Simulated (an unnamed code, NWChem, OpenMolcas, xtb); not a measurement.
Ligand exchange: C3H7Br + SnH3(NH2) → C3H9N + SnH3Br

Species: C3H7Br (1-bromopropane) `CCCBr`, singlet; SnH3(NH2), singlet; C3H9N (propylamine) `CCCN`, singlet; SnH3Br `[Br][SnH3]`, singlet. The partners trade Br for NH2: C–Br and Sn–NH2 bonds give way to C–NH2 and Sn–Br.

Shapes, held fixed at every level: PBE0-D4/def2-TZVP. Flexible molecules stand in one conformer, not always the lowest. Programs: unnamed code, NWChem 7.3.0, OpenMolcas 26.06, xtb 6.7.1. A level may come from different programs for different species; with the same settings they agree closely. Electronic energies: no zero-point or thermal term.

```json
{"level": "GFN2-xTB", "kind": "semi-empirical", "ΔE (kJ/mol)": "-140.4", "less CCSD(T)/def2-TZVPP": "-59.2"}
{"level": "HF/def2-SVP", "kind": "Hartree–Fock", "ΔE (kJ/mol)": "-127.3", "less CCSD(T)/def2-TZVPP": "-46.1"}
{"level": "PBE-D4/def2-TZVPP", "kind": "GGA", "ΔE (kJ/mol)": "-87.0", "less CCSD(T)/def2-TZVPP": "-5.8"}
{"level": "PBE0/def2-SVP", "kind": "global hybrid", "ΔE (kJ/mol)": "-112.0", "less CCSD(T)/def2-TZVPP": "-30.8"}
{"level": "B3LYP-D4/def2-TZVPP", "kind": "global hybrid", "ΔE (kJ/mol)": "-89.8", "less CCSD(T)/def2-TZVPP": "-8.6"}
{"level": "wB97X-V/def2-TZVPP", "kind": "range-separated hybrid", "ΔE (kJ/mol)": "-91.4", "less CCSD(T)/def2-TZVPP": "-10.2"}
{"level": "B2PLYP/def2-TZVPP", "kind": "double hybrid", "ΔE (kJ/mol)": "-87.0", "less CCSD(T)/def2-TZVPP": "-5.8"}
{"level": "CCSD/def2-TZVPP", "kind": "coupled cluster or CI", "ΔE (kJ/mol)": "-85.3", "less CCSD(T)/def2-TZVPP": "-4.1"}
{"level": "CCSD(T)/def2-TZVPP", "kind": "coupled cluster or CI", "ΔE (kJ/mol)": "-81.2", "less CCSD(T)/def2-TZVPP": "0.0"}
```

The highest level, CCSD(T)/def2-TZVPP, gives ΔE = -81.2 kJ/mol; the levels span -140.4 to -81.2. GFN2-xTB strays far from the other rows. The column of differences is taken from that level and isn't an error. No measured value is set beside it here. For atoms past krypton def2 sets carry core potentials with scalar relativity. Relativity is left out for Br unless named. Correlated rows may include outer-core shells of Br, Sn, which these sets cover unevenly.

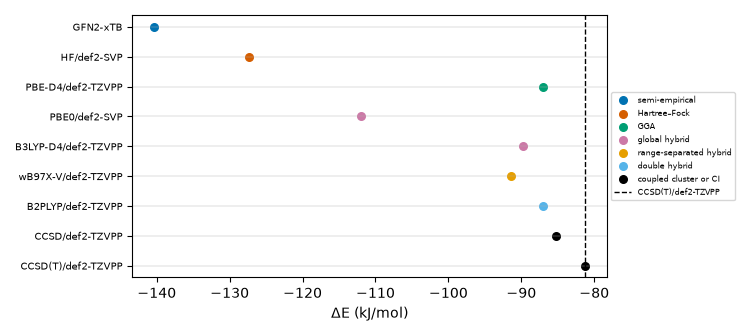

The values of the table, level by level.

Run times (wall time), on various AMD EPYC, Arm Neoverse and Intel Xeon processors (where recorded), for example: B3LYP-D4/def2-TZVPP single point in the unnamed code (4 runs), 2.7 to 5 s each on 2 to 4 threads; wB97X-V/def2-TZVPP single point in the unnamed code (4 runs), 6 to 8 s each on 2 to 4 threads; CCSD(T)/def2-TZVPP single point in the unnamed code (4 runs), 13 s to 3.1 min each on 2 to 4 threads. Each time covers all that its run computed. Some hosts were shared, and the unnamed code was a development build.
